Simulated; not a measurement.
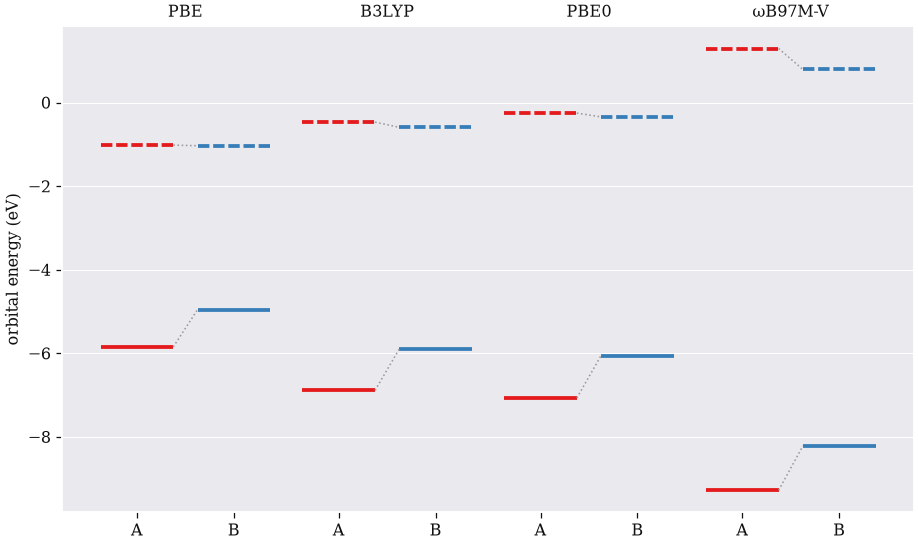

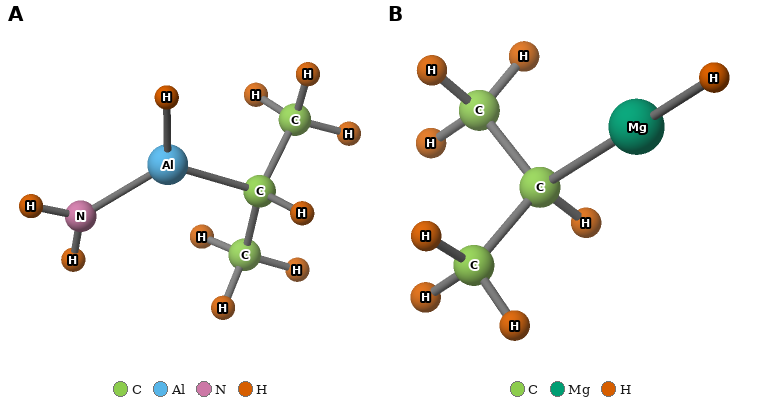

One change: A, C₃H₁₀AlN (SMILES C[CH](C)[AlH][NH2]), becomes B, C₃H₈Mg (SMILES C[CH](C)[MgH]). AlNH₃ (bound through Al) on C is replaced by MgH. HOMO (solid) and LUMO (dashed) computed in def2-TZVPP at PBE0-D4/def2-TZVP geometries, both minima by their frequencies, gas phase. Empty levels above zero depend strongly on the basis.

What does the change do to HOMO and LUMO?

PBE: the HOMO rises by 0.89 eV, the LUMO hardly moves, and the separation goes from 4.83 to 3.93 eV. B3LYP: the HOMO rises by 0.99 eV, the LUMO falls by 0.12 eV, and the separation goes from 6.42 to 5.30 eV. PBE0: the HOMO rises by 1.01 eV, the LUMO falls by 0.09 eV, and the separation goes from 6.82 to 5.71 eV. ωB97M-V: the HOMO rises by 1.06 eV, the LUMO falls by 0.50 eV, and the separation goes from 10.57 to 9.01 eV.

Do the functionals agree on the effect?

They agree on the direction for both levels; the HOMO shift lies between 0.89 and 1.06 eV and the LUMO shift between −0.50 and −0.01 eV, while the separations themselves differ by up to 5.7 eV between functionals.

Note: one conformer of each flexible molecule.
